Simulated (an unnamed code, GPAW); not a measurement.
# A Pd chain with two C atoms in line: relaxation, then transmission at several levels, part 2 of 4

How well does a Pd chain with two C atoms in line conduct once its atoms have relaxed, and how much do cheaper levels lose?

GPAW 26.7.0 and the unnamed code; unnamed-code plane waves; relaxation of the junction with the lead ends held; PAW set soft_1 (the session's first sound run).

So far. Step 2 (Relaxation): The relaxation lowered the energy of the cell by 0.206 eV.

### 3. Plane-wave reference (PBE)

A plane-wave run comes first: its basis does not favour the atoms, so it serves as the reference for the orbital bases.

This step: unnamed-code plane waves; Landauer transmission by layers, zero bias; PAW set soft_1 (unnamed code).

Input file input.yaml:

```yaml
crystal:
  lattice:
    - [9.0, 0.0, 0.0]
    - [0.0, 9.0, 0.0]
    - [0.0, 0.0, 42.497]
  atoms:
    - { symbol: Pd, position: [0.5, 0.5, 0.029413841] }
    - { symbol: Pd, position: [0.5, 0.5, 0.0882415229] }
    - { symbol: Pd, position: [0.5, 0.5, 0.1470692049] }
    - { symbol: Pd, position: [0.5, 0.5, 0.2058968868] }
    - { symbol: Pd, position: [0.5, 0.5, 0.2647245688] }
    - { symbol: Pd, position: [0.5, 0.5, 0.3235522507] }
    - { symbol: Pd, position: [0.498691618, 0.4719891141, 0.3843416101] }
    - { symbol: Pd, position: [0.4990197216, 0.5674418565, 0.4421555625] }
    - { symbol: C, position: [0.4974224323, 0.5132892463, 0.4851709119] }
    - { symbol: C, position: [0.4936571475, 0.4892958504, 0.5150147553] }
    - { symbol: Pd, position: [0.4791637421, 0.4365356865, 0.5579918773] }
    - { symbol: Pd, position: [0.5071921118, 0.5292407647, 0.6157051099] }
    - { symbol: Pd, position: [0.5, 0.5, 0.6764477493] }
    - { symbol: Pd, position: [0.5, 0.5, 0.7352754312] }
    - { symbol: Pd, position: [0.5, 0.5, 0.7941031132] }
    - { symbol: Pd, position: [0.5, 0.5, 0.8529307951] }
    - { symbol: Pd, position: [0.5, 0.5, 0.9117584771] }
    - { symbol: Pd, position: [0.5, 0.5, 0.970586159] }
kpoints:
  mp_grid: { grid: [1, 1, 2] }
hamiltonian:
  xc: pbe
  pseudopotentials: { kind: paw, paw: { folder: soft_1 } }
scf:
  occupations: { method: fermi_dirac, width: 0.1 }
output:
  transmission:
    leads: [[0, 1]]
    e_range: [-2, 2]
    de: 0.025
    kmesh: [1, 1]
    reduced_basis: true
  write_potential: true
  write_density: true
  volumetric_format: npy
```

On the command line:

```
$ dft run input.yaml --threads 4 --pin off --max-ram 8192MiB --backend cpu --events-out ev --progress --plain --runs-dir out
```

Numbers of over 12 decimals in the logs are rounded to 6 here.

The program printed:

```text
[...]
Crystal: 18 atoms, lattice volume = 3442.257 Å³
Basis set: ecut = 420 eV, 67243 PW (Γ)
Bands: 178, of which v1, the nominal top of the filled ones, is band 148 counted from 1 (147 counted from 0)
Symmetry: 1 space group operations
[...]
k-points: 2
[...]
SCF iter   1: F=—  HF=-112050.990878 eV  |F-HF|=—  |Δ(HF+E_count)|=         —  Δρ=5.25e-2  dr2=2.03e2  ethr=3.10e-3  ⟨swp⟩=11.0  Hψ=1848  notcnv=0
[...]
SCF iter  17: F=-112025.470698 eV  HF=-112025.470698 eV  |F-HF|=5.82e-8  |Δ(HF+E_count)|=   4.34e-9  Δρ=9.34e-7  dr2=7.21e-8  ethr=3.38e-11  ⟨swp⟩=18.5  Hψ=1297  notcnv=0
SCF 1 converged in 17 iterations: F = -112025.470698 eV  dr2 = 7.21e-8
[...]
transmission: 54 of 324 steps passed
transmission: 108 of 324 steps passed
[...]
transmission: 324 of 324 steps passed
WARN: The output density's exchange-correlation potential varies sharply where the density is thin. Do not read a vacuum level from v_tot or v_xc, or from such a field of the output density. On a cell that repeats whose density bears no net charge and no dipole along the vacuum's axis use v_es (v_loc + v_h of the components); under efield.dipole_correction with no amplitude use v_es + v_field, which holds any externa [...]
SCF converged after 17 iterations
Free energy (F): -112025.470698 eV
[...]
Internal energy: -112023.770870 eV  (E = F + TS)
E sigma→0 (E₀):  -112024.620784 eV
Entropy (-TS):   -1.699829 eV (-94.435 meV/atom)
Fermi energy:    -3.601989 eV
[...]
--- Band table (eV) ---
  k-point 0: bands = [... 144 lower, -3.7534, -3.7327, -3.6600, -3.5855, -3.5584, -3.5392, -3.5067, -3.5014, ... 26 higher]
  k-point 1: bands = [... 144 lower, -3.6707, -3.6573, -3.6327, -3.6276, -3.6125, -3.6066, -3.5212, -3.4868, ... 26 higher]
--- Transmission ---
  basis      : 717 plane waves across, 54 finite elements along
  points     : 1, standing for a mesh of 1 x 1
  filling    : by the input's occupations and mesh, since the crystals that have channels conduct as metals do. If one of these is a semiconductor, that mesh has misplaced its level
  energies   : 161 from -2.000000 to 2.000000 eV about the Fermi level, 0.025000 eV apart; the leads are filled to 0.000000 eV, and channels, transmission and decay are at 0.000000 eV
  crystal 0  : Pd1, at the sites [0, 1], period 2.5000 Å, over 30.00 Å; its Hamiltonian steps by up to 1.2 meV
    offset         : up to 0.0000 Å between an atom of the period and one for which it stands
    filled         : 10.9 meV under the level at which it is neutral
    channels       : 4.000000e0 a spin
    conductance    : 3.8153e14 S/m² at 300 K; may be off by some 0.0 % by where its bands' edges are placed, 0.1 % from the distance to neutral
  junction   : crystal 0 to crystal 0, 0.70 to 40.70 Å
    transmission   : 2.463285e0 a spin
    error estimate : 6.876361e-4 a spin from the reduction of the transverse basis, at the most 6.935745e-3 at -1.625000 eV
    conductance    : 2.2710e14 S/m² at 300 K (2.2712e14 on every other energy)
    error estimate : 0.0 % from the energy spacing and 0.1 % from band edges of the leads and from resonances (wavevectors taken as independent; lower de), 0.0 % from the reduction of the transverse basis, 0.6 % from the steps of its leads' Hamiltonians or their offsets (lay more layers), 2.7 % from the distance to neutral
    resistance     : 1.7806e-3 Ω µm² beyond half of each lead's own
```

The job ended after 2.6 min (4 threads of Arm Neoverse V1, shared host; peak memory 5.2 GiB; 7.6 min of CPU time).

Numbers from this step:

- lead level: 0 eV from the Fermi level
- transmission at the Fermi level (one spin): 2.463
- open channels of the lead at the Fermi level (one spin): 4
- step of the potential along the lead: 1.2 meV
- offset of the lead: 0 Å
- filling of the lead less its bulk value, in size: 10.9 meV
- conductance: 2.374 G₀

One spin. Transmission, zone mean against energy, zero at the Fermi level:

```csv
energy (eV),"transmission, zone mean"
-2.000,1.12
-1.800,1.25
-1.600,1.60
-1.425,1.80
-1.400,1.80
-1.200,1.18
-1.000,0.508
-0.850,1.80
-0.800,1.76
-0.600,1.97
-0.400,1.80
-0.200,2.42
-0.100,2.65
0.000,2.46
0.200,0.333
0.400,0.206
0.600,0.137
0.800,0.101
1.000,0.0830
1.200,0.0736
1.400,0.0691
1.600,0.0677
1.800,0.0686
2.000,0.0713
```

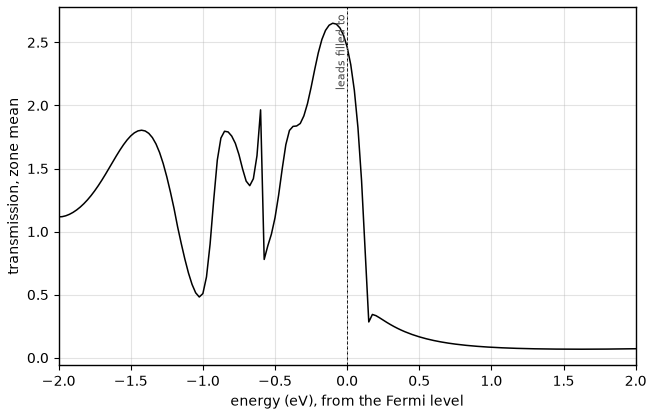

Transmission, zone mean, plotted against energy.

One spin. Table of open channels, zone mean by energy, zero at the Fermi level:

```csv
energy (eV),"open channels, zone mean"
-2.000,3
-1.500,3
-1.000,5
-0.500,4
0.000,4
0.500,1
1.000,1
1.500,1
2.000,1
```

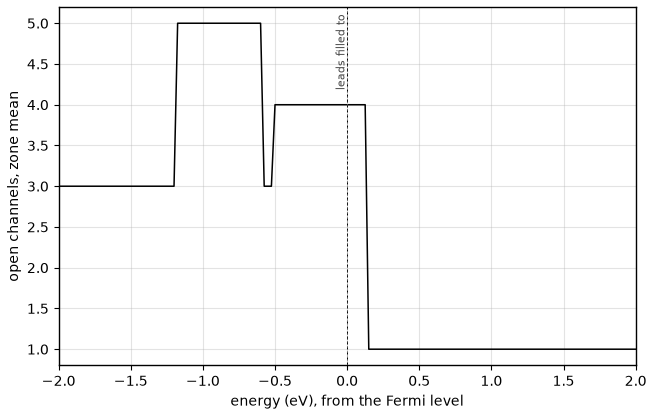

Open channels, zone mean against energy.

Crystal 0, spin -, k parallel (0, 0); distinct values, listed up to 1.5 1/Å. Im kz of the slowest decaying states against energy, zero at the Fermi level:

```csv
energy (eV),decay 1 (Å⁻¹),decay 2 (Å⁻¹),decay 3 (Å⁻¹),decay 4 (Å⁻¹)
-2.000,0.728,0.818,0.819,1.35
-1.500,0.542,0.543,0.595,1.30
-1.000,0.418,1.25,1.25,1.26
-0.500,0.266,0.266,1.20,1.20
0.000,0.656,0.656,1.15,1.15
0.500,0.205,0.205,0.266,0.825
1.000,0.289,0.289,0.411,0.933
1.500,0.324,0.324,0.509,0.957
2.000,0.327,0.327,0.582,0.884
```

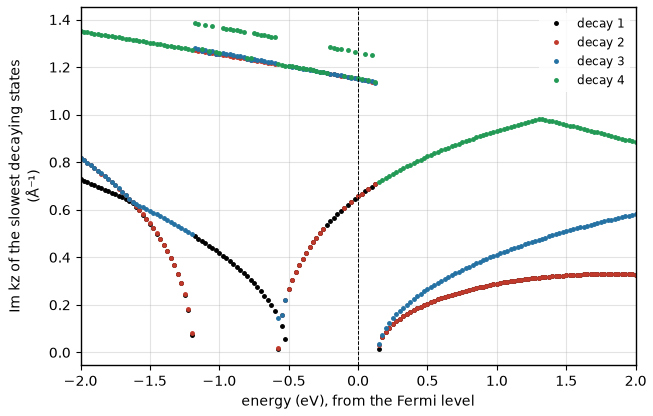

Im kz of the slowest decaying states, plotted against energy.

Crystal 0, spin -, k parallel (0, 0). The Re kz of states that move upwards by energy, zero at the Fermi level:

```csv
energy (eV),channel 1 (Å⁻¹),channel 2 (Å⁻¹),channel 3 (Å⁻¹),channel 4 (Å⁻¹),channel 5 (Å⁻¹)
-2.000,-0.781,-0.781,0.603,-,-
-1.500,-0.616,-0.616,0.689,-,-
-1.000,-0.470,-0.470,0.485,0.486,0.783
-0.500,-0.325,-0.325,0.0765,0.899,-
0.000,-0.141,-0.141,0.425,1.08,-
0.500,0.584,-,-,-,-
1.000,0.695,-,-,-,-
1.500,0.781,-,-,-,-
2.000,0.853,-,-,-,-
```

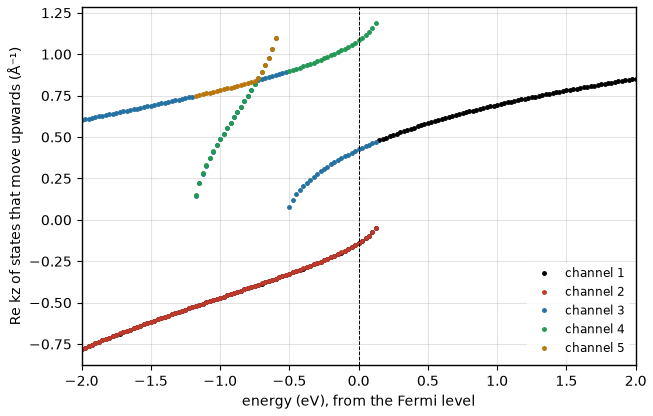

Re kz of states that move upwards, plotted against energy.

The electrostatic potential energy of an electron (with the applied field's), less the Fermi level, planar mean oscillates, so the rows of the table below give means over windows of 2.51 Å about each position, cut where the curve ends. Its first 14 maxima inside the range that stand out by 2 % of the span (Å: eV): 2.5: 5.04, 5.0: 5.04, 7.5: 5.04, 10.0: 5.04, 12.5: 5.04, 15.1: 5.07, 17.6: 5.04, 19.9: 5.42, 21.2: 5.44, 22.6: 5.42, 24.9: 5.03, 27.4: 5.07, 30.0: 5.04, 32.5: 5.04. Its first 14 minima: 1.2: 3.38, 3.7: 3.38, 6.2: 3.37, 8.7: 3.37, 11.2: 3.37, 13.7: 3.36, 16.4: 3.38, 18.7: 3.63, 20.7: 4.83, 21.8: 4.84, 23.8: 3.63, 26.1: 3.38, 28.8: 3.36, 31.3: 3.37.

Table of electrostatic potential energy of an electron (with the applied field's), less the Fermi level, planar mean by z; means over each step:

```csv
z (Å),"electrostatic potential energy of an electron (with the applied field's), less the Fermi level, planar mean (eV)"
1.25,4.26
3.76,4.27
6.27,4.27
8.79,4.27
11.29,4.27
13.80,4.27
16.31,4.27
18.82,4.51
21.33,5.09
23.84,4.49
26.35,4.28
28.86,4.27
31.37,4.27
33.88,4.27
36.40,4.27
38.91,4.27
41.41,4.15
```

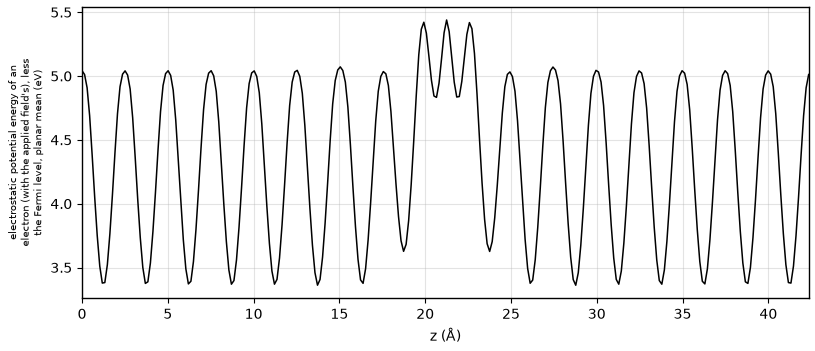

Electrostatic potential energy of an electron (with the applied field's), less the Fermi level, planar mean, plotted against z.

The valence density, planar mean oscillates, so the rows of the table below give means over windows of 2.51 Å about each position, cut where the curve ends. Its first 14 maxima inside the range that stand out by 2 % of the span (Å: e/Å³): 1.2: 0.213, 3.7: 0.214, 6.2: 0.215, 8.7: 0.215, 11.2: 0.216, 13.7: 0.216, 16.4: 0.215, 18.7: 0.215, 21.5: 0.0407, 23.8: 0.216, 26.1: 0.214, 28.8: 0.216, 31.3: 0.216, 33.8: 0.215. Its first 14 minima: 2.5: 0.0148, 5.0: 0.0149, 7.5: 0.0149, 10.0: 0.0149, 12.5: 0.0149, 15.1: 0.0131, 17.6: 0.0141, 19.8: 0.0273, 22.7: 0.0272, 24.9: 0.0141, 27.4: 0.0132, 30.0: 0.0149, 32.5: 0.0149, 35.0: 0.0149.

Valence density, planar mean against z; means over each step:

```csv
z (Å),"valence density, planar mean (e/Å³)"
1.25,0.0886
3.76,0.0886
6.27,0.0886
8.79,0.0886
11.29,0.0886
13.80,0.0883
16.31,0.0884
18.82,0.0905
21.33,0.0376
23.84,0.0896
26.35,0.0883
28.86,0.0884
31.37,0.0886
33.88,0.0886
36.40,0.0886
38.91,0.0886
41.41,0.0993
```

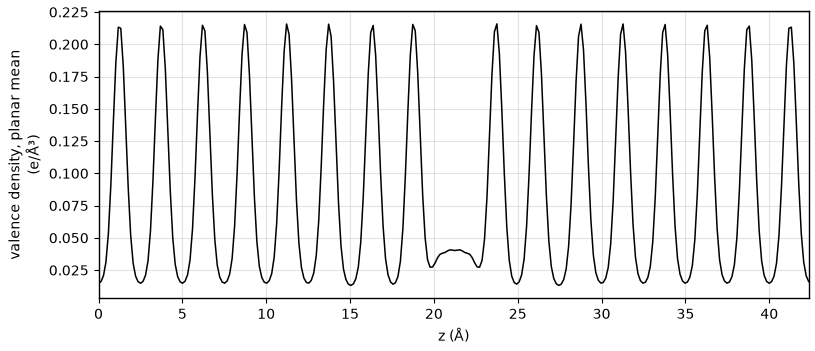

Valence density, planar mean, plotted against z.

T at the Fermi level is 2.46 of 4 open channels a spin.

[end of part 2 of 4]

[Logs are printed without paths, hosts, clocks, repeated set-up lines and the standing remarks that a program may print on its own settings, such as how far it seeks lower states.]

[Hosts, paths, dates, database ids (printed as entryN), source tags and the programs' standing remarks are cut or masked in the printed files.]
